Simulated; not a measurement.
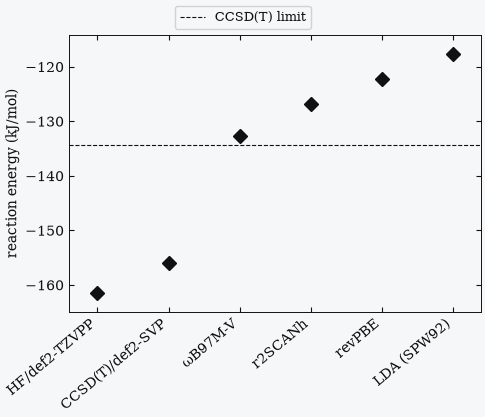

Electronic reaction energy of CH₇BGeO (B[CH](O)[GeH3]) + CH₅NS (NCS) → CH₆BNS (BNCS) + CH₆GeO (O[CH2][GeH3]) (SMILES in brackets) at several levels (functionals in def2-TZVPP unless a basis is named), isolated molecules at PBE0-D4 triple-zeta geometries, minima by their frequencies, no zero-point or thermal terms. The line is frozen-core CCSD(T) at the basis limit (MP2 extrapolated from triple and quadruple zeta, plus CCSD(T) less MP2 in a smaller set). No dispersion term is added to r2SCANh and revPBE. The distance of CCSD(T)/def2-SVP to the limit includes basis error.

**What range do the values span, the line included?**

From −161.5 kJ/mol (HF/def2-TZVPP) to −117.7 kJ/mol (LDA (SPW92)).

**Give the values.**

```csv
level,kJ/mol,less CCSD(T) limit
HF/def2-TZVPP,−161.5,−27.0
CCSD(T)/def2-SVP,−156.1,−21.6
ωB97M-V,−132.7,1.7
r2SCANh,−126.9,7.5
revPBE,−122.2,12.2
LDA (SPW92),−117.7,16.7
CCSD(T) limit,−134.4,0.0
```

Note: no scalar relativity up to krypton; outer-core shells are correlated without core-valence functions, which makes the correlated values less sure; one conformer of each flexible molecule.
